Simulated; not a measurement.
# 2H-MoSe₂ 3 layers, 2H (AA'): how its atoms lie

2H-MoSe₂ 3 layers, 2H (AA'); a = 3.279 Å in the plane. The picture shows the structure after relaxing cell and atoms with PBE with D3(BJ) dispersion.

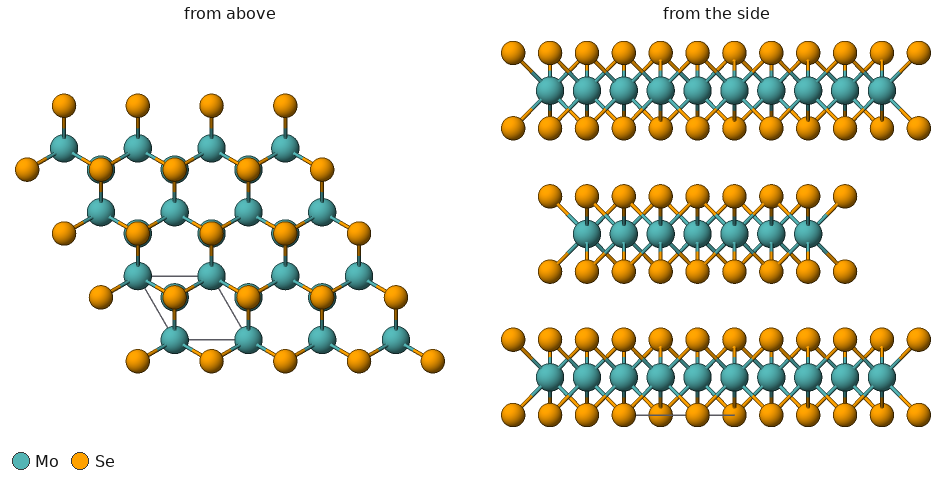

Three layers lie on one another. The gap between them, from the highest nuclei of one to the lowest of the next, measures 3.03 Å, and no bonds cross it. The closest atoms on its two sides are 3.57 Å apart. Each Mo has six Se neighbours, 2.53 Å away, at the corners of a trigonal prism. Seen from above, the lower neighbours of Mo hide right under the upper ones, as in any trigonal prism that stands upright.

The run (cell relaxation, PBE-D3(BJ), MoSe2, 9 atoms, k-mesh 12×12×1, cutoff 420 eV) took 4.1 min on 4 threads of Arm Neoverse V1, shared host.
